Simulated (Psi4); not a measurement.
Run report: C$_{2}$H$_{6}$OSi, single-point calculation

C$_{2}$H$_{6}$OSi, SMILES [SiH3]C1CO1, computed with MP2/def2-TZVP, RHF (Psi4 1.11).

The geometry comes from this level: PBE0-D4/def2-TZVP.

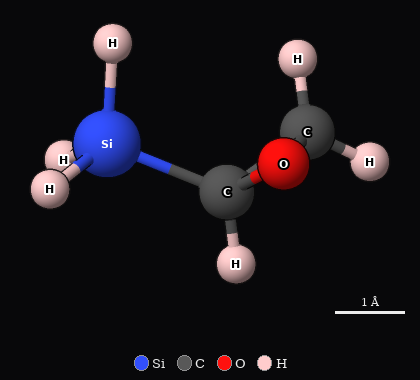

**Figure 1.** The structure as given in the input (ball-and-stick view, seen on its broad side).

Summary:

```tsv
quantity	value
outcome	converged
total energy	−443.711921 hartree
SCF energy	−443.034031 hartree
MP2 energy	−443.711921 hartree
correlation energy	−0.677890 hartree
basis functions	166
HOMO of the SCF reference	−11.75 eV
LUMO of the SCF reference	3.38 eV
hardware	1 thread of AMD EPYC (Zen 5), 192 GiB of memory available, shared host
wall time	3.3 s
peak memory	0.3 GiB
```

Input (c2h6osi.inp):
```
memory 1.6 GB

molecule mol {
  0 1
  Si    -0.130500     1.411500     0.175700
  C     -0.524400    -0.415500     0.029200
  C      0.516000    -1.392000    -0.315700
  O      0.085300    -1.258300     1.018700
  H     -0.545500     2.111900    -1.069700
  H     -0.858700     2.007400     1.325300
  H      1.333600     1.561800     0.374700
  H     -1.547600    -0.707500    -0.211100
  H      1.529800    -1.052900    -0.517400
  H      0.225200    -2.317400    -0.806900
  units angstrom
  symmetry c1
}

set {
  basis                   def2-TZVP
  scf_type                df
  num_frozen_docc         8
  scf_initial_accelerator none
}

e = energy('mp2')
print_variables()
```

Run as:
```bash
psi4 -n 1 c2h6osi.inp c2h6osi.out
```

The program's output:
```
Psi4 1.11 release

   => Loading Basis Set <=

    Name: DEF2-TZVP
    Role: ORBITAL
    Keyword: BASIS

         ---------------------------------------------------------
                                   SCF
                              RHF Reference
                        1 Threads,   1525 MiB Core
         ---------------------------------------------------------

  ==> Geometry <==

    Molecular point group: c1
    Full point group: C1

    Geometry (in Angstrom), charge = 0, multiplicity = 1:

       Center              X                  Y                   Z               Mass
    ------------   -----------------  -----------------  -----------------  -----------------
         SI          -0.100108363088     1.421107335854    -0.052071661378    27.976926534650
         C           -0.494008363088    -0.405892664146    -0.198571661378    12.000000000000
         C            0.546391636912    -1.382392664146    -0.543471661378    12.000000000000
         O            0.115691636912    -1.248692664146     0.790928338622    15.994914619570
         H           -0.515108363088     2.121507335854    -1.297471661378     1.007825032230
         H           -0.828308363088     2.017007335854     1.097528338622     1.007825032230
         H            1.363991636912     1.571407335854     0.146928338622     1.007825032230
         H           -1.517208363088    -0.697892664146    -0.438871661378     1.007825032230
         H            1.560191636912    -1.043292664146    -0.745171661378     1.007825032230
         H            0.255591636912    -2.307792664146    -1.034671661378     1.007825032230

  Running in c1 symmetry.

  Rotational constants: A =      0.53664  B =      0.12165  C =      0.11550 [cm^-1]
  Rotational constants: A =  16088.01414  B =   3646.93289  C =   3462.56059 [MHz]
  Nuclear repulsion =  162.350206442199436

  Charge       = 0
  Multiplicity = 1
  Electrons    = 40
  Nalpha       = 20
  Nbeta        = 20

  ==> Algorithm <==

  SCF Algorithm Type is DF.
  DIIS enabled.
  MOM disabled.
  Fractional occupation disabled.
  Guess Type is SAD.
  Energy threshold   = 1.00e-08
  Density threshold  = 1.00e-08
  Integral threshold = 1.00e-12

  ==> Primary Basis <==

  Basis Set: DEF2-TZVP
    Blend: DEF2-TZVP
    Number of shells: 70
    Number of basis functions: 166
    Number of Cartesian functions: 186
    Spherical Harmonics?: true
    Max angular momentum: 3

   => Loading Basis Set <=

    Name: (DEF2-TZVP AUX)
    Role: JKFIT
    Keyword: DF_BASIS_SCF

  ==> Integral Setup <==

  DFHelper Memory: AOs need 0.101 GiB; user supplied 1.118 GiB.
  SCF_SUBTYPE=INCORE selected. In-core MEM_DF algorithm will be used.
  Using in-core AOs.

  ==> MemDFJK: Density-Fitted J/K Matrices <==

    J tasked:                   Yes
    K tasked:                   Yes
    wK tasked:                   No
    Memory [MiB]:              1144
    Algorithm:                 Core
    Schwarz Cutoff:           1E-12
    Mask sparsity (%):       1.8145
    Fitting Condition:        1E-10

   => Auxiliary Basis Set <=

  Basis Set: (DEF2-TZVP AUX)
    Blend: DEF2-UNIVERSAL-JKFIT
    Number of shells: 149
    Number of basis functions: 463
    Number of Cartesian functions: 546
    Spherical Harmonics?: true
    Max angular momentum: 4

  Minimum eigenvalue in the overlap matrix is 3.3056105722E-04.
  Reciprocal condition number of the overlap matrix is 4.1000867875E-05.
    Using symmetric orthogonalization.

  ==> Pre-Iterations <==

  SCF Guess: Superposition of Atomic Densities via on-the-fly atomic UHF (no occupation information).

   -------------------------
    Irrep   Nso     Nmo
   -------------------------
     A        166     166
   -------------------------
    Total     166     166
   -------------------------

  ==> Iterations <==

                           Total Energy        Delta E     RMS |[F,P]|

   @DF-RHF iter SAD:  -442.46958462773574   -4.42470e+02   0.00000e+00
   @DF-RHF iter   1:  -442.94612261715076   -4.76538e-01   2.22444e-03 DIIS
   @DF-RHF iter   2:  -443.01821317223892   -7.20906e-02   1.10943e-03 DIIS
   @DF-RHF iter   3:  -443.03195611997705   -1.37429e-02   3.33696e-04 DIIS
   @DF-RHF iter   4:  -443.03385574913500   -1.89963e-03   9.03146e-05 DIIS
   @DF-RHF iter   5:  -443.03401860751762   -1.62858e-04   2.38701e-05 DIIS
   @DF-RHF iter   6:  -443.03403003294045   -1.14254e-05   5.43534e-06 DIIS
   @DF-RHF iter   7:  -443.03403096295710   -9.30017e-07   1.13226e-06 DIIS
   @DF-RHF iter   8:  -443.03403100534570   -4.23886e-08   3.51159e-07 DIIS
   @DF-RHF iter   9:  -443.03403100989306   -4.54736e-09   1.26835e-07 DIIS
   @DF-RHF iter  10:  -443.03403101033473   -4.41673e-10   3.09257e-08 DIIS
   @DF-RHF iter  11:  -443.03403101037668   -4.19504e-11   7.78772e-09 DIIS
  Energy and wave function converged.

  ==> Post-Iterations <==

    Orbital Energies [Eh]
    ---------------------

    Doubly Occupied:

       1A    -68.773408     2A    -20.576030     3A    -11.290090
       4A    -11.275853     5A     -6.124308     6A     -4.230562
       7A     -4.230439     8A     -4.230332     9A     -1.420660
      10A     -0.934223    11A     -0.863301    12A     -0.736936
      13A     -0.685888    14A     -0.633313    15A     -0.558155
      16A     -0.500738    17A     -0.495963    18A     -0.485035
      19A     -0.443904    20A     -0.431686

    Virtual:

      21A      0.124098    22A      0.147702    23A      0.152167
      24A      0.170529    25A      0.177579    26A      0.193920
      27A      0.214823    28A      0.218806    29A      0.239581
      30A      0.267936    31A      0.285236    32A      0.299360
      33A      0.358710    34A      0.366864    35A      0.382650
      36A      0.395367    37A      0.406426    38A      0.435297
      39A      0.447229    40A      0.456122    41A      0.505450
      42A      0.527439    43A      0.540092    44A      0.552895
      45A      0.567201    46A      0.585647    47A      0.616019
      48A      0.631223    49A      0.648785    50A      0.674930
      51A      0.720684    52A      0.736418    53A      0.763539
      54A      0.775672    55A      0.803449    56A      0.877115
      57A      0.932977    58A      0.994206    59A      1.017733
      60A      1.060422    61A      1.083466    62A      1.126160
      63A      1.130887    64A      1.195263    65A      1.209412
      66A      1.226827    67A      1.238888    68A      1.283309
      69A      1.291042    70A      1.322493    71A      1.328641
      72A      1.371309    73A      1.397104    74A      1.408118
      75A      1.444217    76A      1.458740    77A      1.546558
      78A      1.588289    79A      1.618244    80A      1.642588
      81A      1.678308    82A      1.697312    83A      1.787438
      84A      1.813668    85A      1.824126    86A      1.853165
      87A      1.898518    88A      1.966195    89A      1.986530
      90A      2.064394    91A      2.095596    92A      2.129590
      93A      2.150543    94A      2.184006    95A      2.196879
      96A      2.204785    97A      2.243250    98A      2.291842
      99A      2.299437   100A      2.314606   101A      2.425651
     102A      2.474330   103A      2.501471   104A      2.532710
     105A      2.580905   106A      2.636983   107A      2.672695
     108A      2.677634   109A      2.716043   110A      2.745416
     111A      2.814825   112A      2.899998   113A      2.915674
     114A      2.958365   115A      2.975178   116A      3.030740
     117A      3.070213   118A      3.121820   119A      3.139964
     120A      3.159373   121A      3.186874   122A      3.202510
     123A      3.327724   124A      3.390249   125A      3.399679
     126A      3.454125   127A      3.477117   128A      3.519708
     129A      3.545482   130A      3.602482   131A      3.671013
     132A      3.714121   133A      3.767010   134A      3.814172
     135A      3.919759   136A      3.972437   137A      4.008937
     138A      4.192312   139A      4.285153   140A      4.431299
     141A      4.454836   142A      4.508450   143A      4.677352
     144A      4.755307   145A      4.944579   146A      5.043019
     147A      5.269412   148A      5.740049   149A      5.907517
     150A      6.157433   151A      6.215563   152A      6.242209
     153A      6.386052   154A      6.529482   155A      6.758988
     156A      6.802729   157A      7.104862   158A      7.128508
     159A      7.181992   160A      7.325702   161A      7.485824
     162A      7.701108   163A     11.719992   164A     23.355958
     165A     23.460797   166A     45.466951

    Final Occupation by Irrep:
              A
    DOCC [    20 ]
    NA   [    20 ]
    NB   [    20 ]

  @DF-RHF Final Energy:  -443.03403101037668

   => Energetics <=

    Nuclear Repulsion Energy =            162.3502064421994362
    One-Electron Energy =                -932.9268252872834637
    Two-Electron Energy =                 327.5425878347073194
    Total Energy =                       -443.0340310103766797

Computation Completed

Properties will be evaluated at   0.000000,   0.000000,   0.000000 [a0]

Properties computed using the SCF density matrix

 Multipole Moments:

 ------------------------------------------------------------------------------------
     Multipole            Electronic (a.u.)      Nuclear  (a.u.)        Total (a.u.)
 ------------------------------------------------------------------------------------

 L = 1.  Multiply by 2.5417464519 to convert [e a0] to [Debye]
 Dipole X            :         -0.3656259            0.2975666           -0.0680593
 Dipole Y            :         -1.5109948            1.5820663            0.0710715
 Dipole Z            :          1.3482491           -2.1270123           -0.7787632
 Magnitude           :                                                    0.7849557

 ------------------------------------------------------------------------------------

	total time  =          2 seconds =       0.03 minutes

  //>>>>>>>>>>>>>>>>>>>>>>>>>>>>>>>>>>>//
  //               DFMP2               //
  //<<<<<<<<<<<<<<<<<<<<<<<<<<<<<<<<<<<//

   => Loading Basis Set <=

    Name: (DEF2-TZVP AUX)
    Role: RIFIT
    Keyword: DF_BASIS_MP2

	 --------------------------------------------------------
	                          DF-MP2
	      2nd-Order Density-Fitted Moller-Plesset Theory
	              RMP2 Wavefunction,   1 Threads

	 --------------------------------------------------------

   => Auxiliary Basis Set <=

  Basis Set: (DEF2-TZVP AUX)
    Blend: DEF2-TZVP-RI
    Number of shells: 137
    Number of basis functions: 431
    Number of Cartesian functions: 527
    Spherical Harmonics?: true
    Max angular momentum: 4

	 --------------------------------------------------------
	                 NBF =   166, NAUX =   431
	 --------------------------------------------------------
	   CLASS    FOCC     OCC    AOCC    AVIR     VIR    FVIR
	   PAIRS       8      20      12     146     146       0
	 --------------------------------------------------------

	-----------------------------------------------------------
	 ==================> DF-MP2 Energies <====================
	-----------------------------------------------------------
	 Reference Energy          =    -443.0340310103766797 [Eh]
	 Singles Energy            =      -0.0000000000000000 [Eh]
	 Same-Spin Energy          =      -0.1553964126441050 [Eh]
	 Opposite-Spin Energy      =      -0.5224933823129075 [Eh]
	 Correlation Energy        =      -0.6778897949570125 [Eh]
	 Total Energy              =    -443.7119208053337047 [Eh]
	-----------------------------------------------------------
	 ================> DF-SCS-MP2 Energies <==================
	-----------------------------------------------------------
	 SCS Same-Spin Scale       =       0.3333333333333333 [-]
	 SCS Opposite-Spin Scale   =       1.2000000000000000 [-]
	 SCS Same-Spin Energy      =      -0.0517988042147017 [Eh]
	 SCS Opposite-Spin Energy  =      -0.6269920587754890 [Eh]
	 SCS Correlation Energy    =      -0.6787908629901906 [Eh]
	 SCS Total Energy          =    -443.7128218733668632 [Eh]
	-----------------------------------------------------------

	total time  =          0 seconds =       0.00 minutes

  Variable Map:
  ----------------------------------------------------------------------------
  "CURRENT CORRELATION ENERGY"           =>      -0.677889794957
  "CURRENT ENERGY"                       =>    -443.711920805334
  "CURRENT REFERENCE ENERGY"             =>    -443.034031010377
  "CUSTOM SCS-MP2 CORRELATION ENERGY"    =>      -0.678790862990
  "CUSTOM SCS-MP2 TOTAL ENERGY"          =>    -443.712821873367
  "DD SOLVATION ENERGY"                  =>       0.000000000000
  "HF KINETIC ENERGY"                    =>     442.886794961177
  "HF POTENTIAL ENERGY"                  =>    -885.920825971554
  "HF TOTAL ENERGY"                      =>    -443.034031010377
  "HF VIRIAL RATIO"                      =>       2.000332446239
  "MP2 CORRELATION ENERGY"               =>      -0.677889794957
  "MP2 DOUBLES ENERGY"                   =>      -0.677889794957
  "MP2 OPPOSITE-SPIN CORRELATION ENERGY" =>      -0.522493382313
  "MP2 SAME-SPIN CORRELATION ENERGY"     =>      -0.155396412644
  "MP2 SINGLES ENERGY"                   =>      -0.000000000000
  "MP2 TOTAL ENERGY"                     =>    -443.711920805334
  "NUCLEAR REPULSION ENERGY"             =>     162.350206442199
  "ONE-ELECTRON ENERGY"                  =>    -932.926825287283
  "PCM POLARIZATION ENERGY"              =>       0.000000000000
  "PE ENERGY"                            =>       0.000000000000
  "SCF ITERATION ENERGY"                 =>    -443.034031010377
  "SCF ITERATIONS"                       =>      11.000000000000
  "SCF TOTAL ENERGY"                     =>    -443.034031010377
  "SCS-MP2 CORRELATION ENERGY"           =>      -0.678790862990
  "SCS-MP2 TOTAL ENERGY"                 =>    -443.712821873367
  "TWO-ELECTRON ENERGY"                  =>     327.542587834707

  Array Variable Map:
  ----------------------------------------------------------------------------
  "CURRENT DIPOLE"                       =>      -0.068059314956 ... -0.778763222209 1 by 3
  "SCF DIPOLE"                           =>      -0.068059314956 ... -0.778763222209 1 by 3
  "SCF TOTAL ENERGIES"                   =>    -442.469584627736 ... -443.034031010377 1 by 12

    Psi4 run time: 0:00:02.22
```

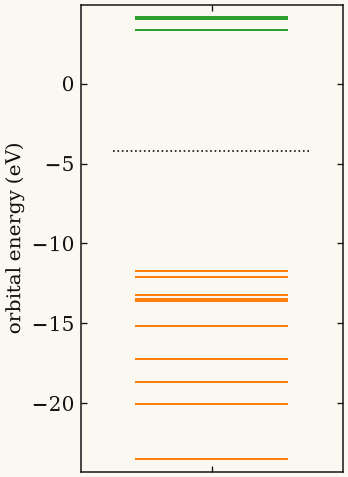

**Figure 2.** Orbital energies near the frontier (SCF reference); the dotted line parts filled from empty levels, and levels within 0.02 eV of each other stand side by side. Highest filled −11.75 eV, lowest empty 3.38 eV, 15.13 eV apart.
